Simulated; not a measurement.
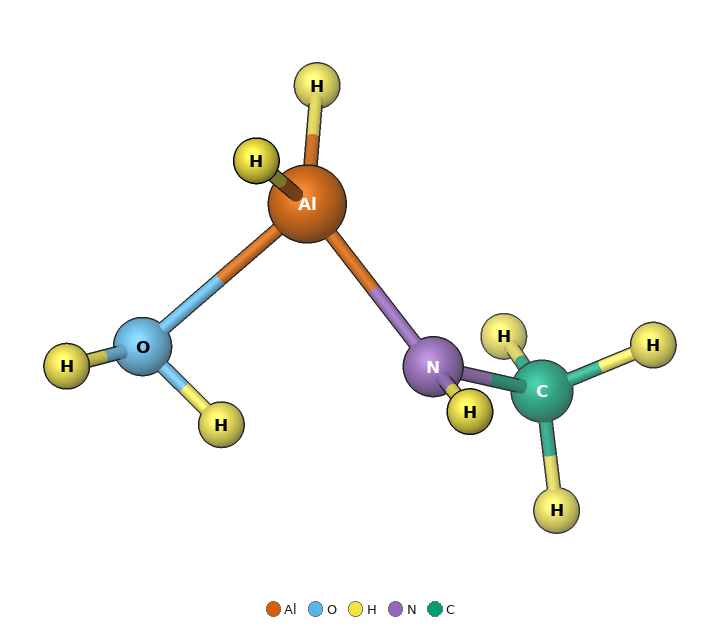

Distant atoms are faded towards the background colour. The computed structure is the end point of a PBE0-D4/def2-TZVP optimisation.

Q: List the symmetry elements and name the point group.

A: It has no symmetry element but the identity, so the point group is C1. The group has 1 operation. The geometry is chiral, and symmetry allows a dipole moment.

Run time: the PBE0-D4/def2-TZVP run behind this (12 atoms in its input) took 80 s of wall time on 4 threads of Intel Xeon at 2.5 GHz. The host was shared, and the program was a development build.
